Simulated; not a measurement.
**Two runs on GdMg$_{3}$**

System: GdMg$_{3}$ (Fm-3m, 4 atoms in the cell).
Method of the first run: DFT PBEsol, scalar-relativistic, plane waves, PAW, spin-polarised.

Text and figures count atoms from 1; the logs count them from 0 in places.

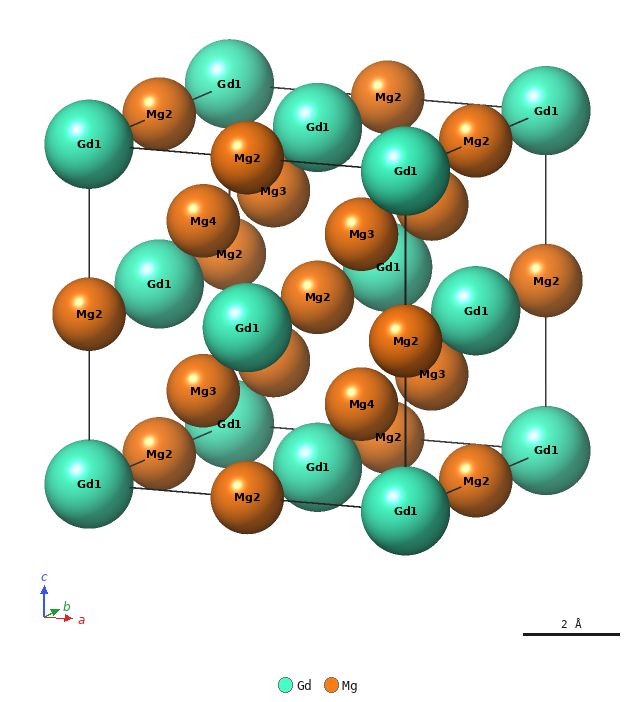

Figure 1. The structure as given in the input (spheres-only view of the cell 4 times as large as that of the calculation, set on its symmetry axes, seen slightly off an axis; atoms are numbered from 1 in the order of the input). An atom can appear more than once, as a periodic image.

Input, the first run:
```yaml
crystal:
  lattice:
    - [0.0, 3.6396420106, 3.6396420106]
    - [3.6396420106, 0.0, 3.6396420106]
    - [3.6396420106, 3.6396420106, 0.0]
  atoms:
    - { symbol: Gd, position: [0.0, 0.0, 0.0], spin: 7.74 }
    - { symbol: Mg, position: [0.5, 0.5, 0.5] }
    - { symbol: Mg, position: [0.25, 0.25, 0.25] }
    - { symbol: Mg, position: [0.75, 0.75, 0.75] }
basis:
  ecutwfc: 420
  ecutrho_ratio: 4
kpoints:
  mp_grid: { grid: [8, 8, 8] }
hamiltonian:
  xc: pbesol
scf:
  occupations: { method: gaussian, width: 0.05 }
output:
  forces: true
  stress: true
  eigenvalues: true
  populations: true
magnetization:
  spin_polarized: true
```

Launched with:
```bash
dft run input.yaml --threads 4 --pin off --max-ram 8192MiB --backend cpu --events-out ev --progress --plain --runs-dir out
```

Hardware: 4 threads of Intel Xeon (Sapphire Rapids), 16 GiB of memory available, shared host.

Output, shortened to warnings, some set-up lines, iterations and results (the first run):
```
Basis set: ecut = 420 eV, 1893 PW (Γ), exchange–correlation on 72×72×72 points (8 copies of the dense FFT grid, shifted against one another)
Symmetry: 48 space group operations
k-points: 29 of 512
Initial density: superposition of atomic densities (chi_scale 0.1, normalization cell)
[...]
SCF iter   1: F=—  HF=-14964.364011 eV  |F-HF|=—  |Δ(HF+E_count)|=         —  Δρ=1.56e-2 (↑8.08e-3 ↓1.56e-2)  dr2=3.14e-1  dr2_m=7.45e-2  M=7.014 μB ∫|m|=7.092 μB  β_m=0.30  …
SCF iter   2: F=—  HF=-14964.379846 eV  |F-HF|=—  |Δ(HF+E_count)|=   1.58e-2  Δρ=1.34e-2 (↑6.41e-3 ↓1.34e-2)  dr2=2.29e-1  dr2_m=5.22e-2  M=7.009 μB ∫|m|=7.098 μB  β_m=0.48  …
SCF iter   3: F=—  HF=-14964.460916 eV  |F-HF|=—  |Δ(HF+E_count)|=   8.11e-2  Δρ=4.81e-3 (↑3.40e-3 ↓4.81e-3)  dr2=2.53e-2  dr2_m=1.10e-2  M=7.039 μB ∫|m|=7.147 μB  β_m=0.60  …
SCF iter   4: F=—  HF=-14964.469743 eV  |F-HF|=—  |Δ(HF+E_count)|=   8.83e-3  Δρ=2.15e-3 (↑9.31e-4 ↓2.15e-3)  dr2=9.71e-3  dr2_m=1.16e-3  M=7.112 μB ∫|m|=7.208 μB  β_m=0.69  …
SCF iter   5: F=—  HF=-14964.474019 eV  |F-HF|=—  |Δ(HF+E_count)|=   4.28e-3  Δρ=6.95e-4 (↑3.80e-4 ↓6.95e-4)  dr2=6.62e-4  dr2_m=1.76e-4  M=7.165 μB ∫|m|=7.246 μB  β_m=0.80  …
SCF iter   6: F=—  HF=-14964.474521 eV  |F-HF|=—  |Δ(HF+E_count)|=   5.02e-4  Δρ=1.24e-4 (↑1.24e-4 ↓1.11e-4)  dr2=5.06e-5  dr2_m=2.27e-6  M=7.180 μB ∫|m|=7.261 μB  β_m=0.90  …
SCF iter   7: F=—  HF=-14964.474518 eV  |F-HF|=—  |Δ(HF+E_count)|=   3.14e-6  Δρ=5.97e-5 (↑3.67e-5 ↓5.97e-5)  dr2=6.62e-6  dr2_m=1.11e-6  M=7.180 μB ∫|m|=7.263 μB  β_m=0.95  …
SCF iter   8: F=—  HF=-14964.474522 eV  |F-HF|=—  |Δ(HF+E_count)|=   4.61e-6  Δρ=1.49e-5 (↑8.14e-6 ↓1.49e-5)  dr2=4.65e-7  dr2_m=5.36e-8  M=7.180 μB ∫|m|=7.264 μB  β_m=0.97  …
SCF iter   9: F=—  HF=-14964.474522 eV  |F-HF|=—  |Δ(HF+E_count)|=   2.08e-7  Δρ=4.74e-6 (↑3.94e-6 ↓4.74e-6)  dr2=3.12e-8  dr2_m=1.09e-8  M=7.181 μB ∫|m|=7.265 μB  β_m=0.99  …
SCF iter  10: F=-14964.474522 eV  HF=-14964.474522 eV  |F-HF|=4.82e-9  |Δ(HF+E_count)|=   6.69e-8  Δρ=1.54e-6 (↑6.28e-7 ↓1.54e-6)  dr2=3.71e-9  dr2_m=6.89e-10  M=7.181 μB …
SCF 1 converged in 10 iterations: F = -14964.474522 eV  dr2 = 3.71e-9
SCF converged after 10 iterations
Magnetization: 7.1806 μB (27.5903 up, 20.4097 down)
Absolute magnetization: 7.2647 μB (∫|ρ↑−ρ↓|, with the PAW one-centre terms)
Spin contamination: 0.0207 ħ² per cell (⟨S²⟩ above its minimum at these occupations)
Per-site moments (μB) at R_I (Å): [(7.035180022761138, 1.3002092572675266), (-0.02100078401947867, 1.3002092572675268), (0.007637490425674907, 1.3002092572675268), (0.007637490425675538, 1.3002092572675266)]
Free energy (F): -14964.474522 eV
Harris-Foulkes:  -14964.474522 eV  (|F-HF|=4.82e-9)
Internal energy: -14964.469657 eV  (E = F + TS)
E sigma→0 (E₀):  -14964.472090 eV
Entropy (-TS):   -0.004865 eV (-1.216 meV/atom)
Fermi energy:    8.124219 eV
--- Per-component energies (eV) ---
  E_band       = -1089.162357
  E_kinetic    = 627.957124
  E_local      = -6943.132863  (includes V_loc(G=0)·N_el)
  E_nonlocal   = 583.025444
  E_hartree    = 2595.292423
  E_xc         = -315.870458
  E_vxc        = -361.660017  (∫ρ·V_xc dr)
  E_paw        = -7190.902885  (= ΣΔE_a)
  E_vpaw       = -185.939222  (= ΣTr[D̂ρ^β])
  E_aug_tail   = -0.000007  (compensation charges beyond the density's cutoff)
  E_ewald      = -4321.676194
  E_core_change = 0.837758  (= ΣΔE_core)
  E_smearing   = -0.004865  (= −TS)
  E_closure    = -0.000000  (closes the sum)
  Σ components = -14964.474522   (vs F -14964.474522, Δ=0.00e0)
--- Forces (eV/Å), atoms counted from 1 ---
  atom   1  Gd    -0.00000000     0.00000000    -0.00000000
  atom   2  Mg     0.00000000    -0.00000000    -0.00000000
  atom   3  Mg    -0.00000000     0.00000000    -0.00000000
  atom   4  Mg    -0.00000000     0.00000000    -0.00000000
  max |Σ_I F_I| component: 4.63e-18 eV/Å
--- Stress (GPa, compression-positive) ---
       -0.012574      -0.000000      -0.000000
       -0.000000      -0.012574      -0.000000
       -0.000000       0.000000      -0.012574
  P = ⅓ Tr σ = -0.0126 GPa (-0.126 kbar)
--- Löwdin populations: 4 sites ---
  site symbol       q [e]    m [muB]
     0     Gd     19.4791     7.2823
     1     Mg      9.0663    -0.0306
     2     Mg      9.1264    -0.0208
     3     Mg      9.1264    -0.0208
  spilling = 0.025037 (of n_electrons = 48.000000)
```

For the second run the input was changed thus:
```diff
-    - [0.0, 3.6396420106, 3.6396420106]
-    - [3.6396420106, 0.0, 3.6396420106]
-    - [3.6396420106, 3.6396420106, 0.0]
+    - [0.0, 3.6789945249, 3.6789945249]
+    - [3.6789945249, 0.0, 3.6789945249]
+    - [3.6789945249, 3.6789945249, 0.0]
```

Predict how the results change.

With the same functional and potentials, the second run lies 3.2 meV per atom higher. The pressure goes from −0.01 to −1.24 GPa. The volume per atom goes from 24.11 to 24.90 Å³. The cell is scaled evenly with the atoms at fixed fractional positions, so −ΔP/Δ ln V estimates the bulk modulus midway between the two volumes: about 38 GPa. The SCF takes 11 iterations against 10. The plane waves at Γ go from 1893 to 1917.

Output, shortened to warnings, some set-up lines, iterations and results (the second run):
```
Basis set: ecut = 420 eV, 1917 PW (Γ), exchange–correlation on 72×72×72 points (8 copies of the dense FFT grid, shifted against one another)
Symmetry: 48 space group operations
k-points: 29 of 512
Initial density: superposition of atomic densities (chi_scale 0.1, normalization cell)
[...]
SCF iter   1: F=—  HF=-14964.362306 eV  |F-HF|=—  |Δ(HF+E_count)|=         —  Δρ=1.50e-2 (↑8.16e-3 ↓1.50e-2)  dr2=3.09e-1  dr2_m=7.49e-2  M=7.015 μB ∫|m|=7.095 μB  β_m=0.30  …
SCF iter   2: F=—  HF=-14964.374709 eV  |F-HF|=—  |Δ(HF+E_count)|=   1.24e-2  Δρ=1.30e-2 (↑6.42e-3 ↓1.30e-2)  dr2=2.26e-1  dr2_m=5.16e-2  M=7.007 μB ∫|m|=7.100 μB  β_m=0.51  …
SCF iter   3: F=—  HF=-14964.451588 eV  |F-HF|=—  |Δ(HF+E_count)|=   7.69e-2  Δρ=4.38e-3 (↑3.38e-3 ↓4.38e-3)  dr2=2.32e-2  dr2_m=1.01e-2  M=7.029 μB ∫|m|=7.144 μB  β_m=0.59  …
SCF iter   4: F=—  HF=-14964.456230 eV  |F-HF|=—  |Δ(HF+E_count)|=   4.64e-3  Δρ=2.11e-3 (↑9.15e-4 ↓2.11e-3)  dr2=9.57e-3  dr2_m=1.13e-3  M=7.093 μB ∫|m|=7.198 μB  β_m=0.71  …
SCF iter   5: F=—  HF=-14964.461217 eV  |F-HF|=—  |Δ(HF+E_count)|=   4.99e-3  Δρ=7.22e-4 (↑3.75e-4 ↓7.22e-4)  dr2=6.78e-4  dr2_m=2.02e-4  M=7.155 μB ∫|m|=7.241 μB  β_m=0.85  …
SCF iter   6: F=—  HF=-14964.461860 eV  |F-HF|=—  |Δ(HF+E_count)|=   6.43e-4  Δρ=1.26e-4 (↑1.26e-4 ↓1.10e-4)  dr2=5.62e-5  dr2_m=1.78e-6  M=7.176 μB ∫|m|=7.260 μB  β_m=0.93  …
SCF iter   7: F=—  HF=-14964.461848 eV  |F-HF|=—  |Δ(HF+E_count)|=   1.16e-5  Δρ=6.24e-5 (↑3.45e-5 ↓6.24e-5)  dr2=5.96e-6  dr2_m=1.25e-6  M=7.176 μB ∫|m|=7.262 μB  β_m=0.96  …
SCF iter   8: F=—  HF=-14964.461853 eV  |F-HF|=—  |Δ(HF+E_count)|=   5.09e-6  Δρ=2.04e-5 (↑7.64e-6 ↓2.04e-5)  dr2=5.07e-7  dr2_m=1.08e-7  M=7.177 μB ∫|m|=7.264 μB  β_m=0.98  …
SCF iter   9: F=—  HF=-14964.461854 eV  |F-HF|=—  |Δ(HF+E_count)|=   2.86e-7  Δρ=8.47e-6 (↑4.90e-6 ↓8.47e-6)  dr2=7.63e-8  dr2_m=2.81e-8  M=7.177 μB ∫|m|=7.264 μB  β_m=0.99  …
SCF iter  10: F=-14964.461854 eV  HF=-14964.461854 eV  |F-HF|=1.20e-8  |Δ(HF+E_count)|=   1.97e-7  Δρ=4.15e-6 (↑8.22e-7 ↓4.15e-6)  dr2=1.74e-8  dr2_m=3.55e-9  M=7.177 μB …
SCF iter  11: F=-14964.461854 eV  HF=-14964.461854 eV  |F-HF|=1.14e-9  |Δ(HF+E_count)|=  5.75e-10  Δρ=1.14e-6 (↑2.47e-7 ↓1.14e-6)  dr2=1.38e-9  dr2_m=2.67e-10  M=7.177 μB …
SCF 1 converged in 11 iterations: F = -14964.461854 eV  dr2 = 1.38e-9
the search or the solves at the SCF's close seem to have found levels that the self-consistency loop had missed (the run counts 1). By its estimate they hold under 1e-12 electrons; where the run keeps them, the occupations were computed again with them
SCF converged after 11 iterations
an eigenvalue changed by more than its tolerance at an iteration that met the thresholds in force, so the SCF went on 1 time: the last check found none over its tolerance
Magnetization: 7.1772 μB (27.5886 up, 20.4114 down)
Absolute magnetization: 7.2641 μB (∫|ρ↑−ρ↓|, with the PAW one-centre terms)
Spin contamination: 0.0219 ħ² per cell (⟨S²⟩ above its minimum at these occupations)
Per-site moments (μB) at R_I (Å): [(7.03538542375538, 1.3142673715657454), (-0.021781190990754318, 1.3142673715657451), (0.007399070116489508, 1.3142673715657454), (0.0073990701164900734, 1.3142673715657451)]
Free energy (F): -14964.461854 eV
Harris-Foulkes:  -14964.461854 eV  (|F-HF|=1.14e-9)
Internal energy: -14964.456709 eV  (E = F + TS)
E sigma→0 (E₀):  -14964.459281 eV
Entropy (-TS):   -0.005145 eV (-1.286 meV/atom)
Fermi energy:    7.801227 eV
--- Per-component energies (eV) ---
  E_band       = -1106.537323
  E_kinetic    = 626.373054
  E_local      = -7017.531604  (includes V_loc(G=0)·N_el)
  E_nonlocal   = 583.524813
  E_hartree    = 2624.237755
  E_xc         = -315.032383
  E_vxc        = -360.549555  (∫ρ·V_xc dr)
  E_paw        = -7191.416884  (= ΣΔE_a)
  E_vpaw       = -186.827216  (= ΣTr[D̂ρ^β])
  E_aug_tail   = -0.000008  (compensation charges beyond the density's cutoff)
  E_ewald      = -4275.449209
  E_core_change = 0.837758  (= ΣΔE_core)
  E_smearing   = -0.005145  (= −TS)
  E_closure    = -0.000000  (closes the sum)
  Σ components = -14964.461854   (vs F -14964.461854, Δ=0.00e0)
--- Forces (eV/Å), atoms counted from 1 ---
  atom   1  Gd    -0.00000000    -0.00000000    -0.00000000
  atom   2  Mg     0.00000000    -0.00000000    -0.00000000
  atom   3  Mg     0.00000000    -0.00000000     0.00000000
  atom   4  Mg     0.00000000     0.00000000    -0.00000000
  max |Σ_I F_I| component: 2.31e-18 eV/Å
--- Stress (GPa, compression-positive) ---
       -1.238746      -0.000000       0.000000
       -0.000000      -1.238746      -0.000000
       -0.000000      -0.000000      -1.238746
  P = ⅓ Tr σ = -1.2387 GPa (-12.387 kbar)
--- Löwdin populations: 4 sites ---
  site symbol       q [e]    m [muB]
     0     Gd     19.4208     7.2804
     1     Mg      9.0779    -0.0311
     2     Mg      9.1382    -0.0212
     3     Mg      9.1382    -0.0212
  spilling = 0.025520 (of n_electrons = 48.000000)
```

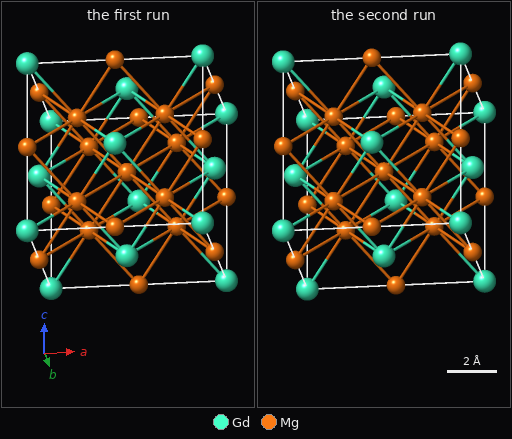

Figure 2. The two input geometries at one scale (ball-and-stick view of the cell 4 times as large as that of the calculation, set on its symmetry axes, seen at an oblique angle). The atoms keep their places relative to the cell (all moves are under 0.005 Å). The drawn cell changes as follows: a = b = c 7.279 → 7.358 Å (+1.1 %); the volume changes by +3.3 %. Among the contacts that change: Gd–Mg 3.152 → 3.186 Å, Mg–Mg 3.152 → 3.186 Å.

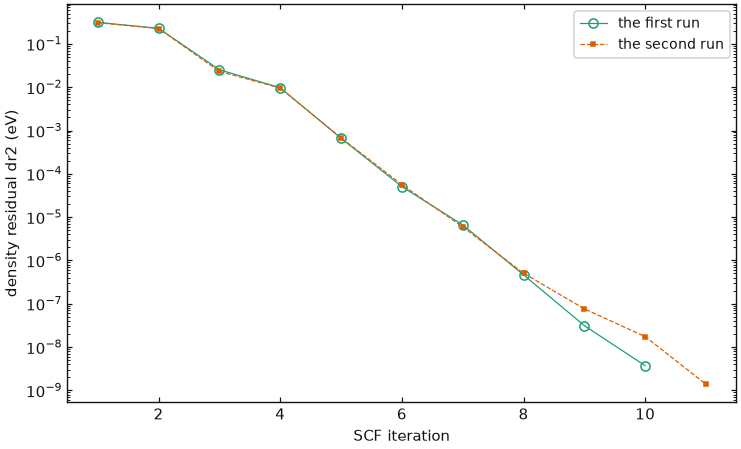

Figure 3. Convergence of the two runs: density residual dr2 against the SCF iteration. The first run takes 10 iterations in all, and the second run takes 11.

The two runs side by side:

```tsv
quantity	the first run	the second run
outcome	converged	converged
free energy per atom (eV)	−3741.1186	−3741.1155
energy per atom, smearing taken to zero (eV)	−3741.1180	−3741.1148
gap on the mesh (eV)	0.00	0.00
net moment of the cell (μB)	7.18	7.18
absolute moment of the cell (μB)	7.26	7.26
pressure (GPa)	−0.01	−1.24
volume per atom (Å³)	24.11	24.90
largest force (eV/Å)	0.000	0.000
SCF iterations	10	11
irreducible k-points	29	29
plane waves at Γ	1893	1917
wall time (shared host)	3.4 s	4.2 s
```
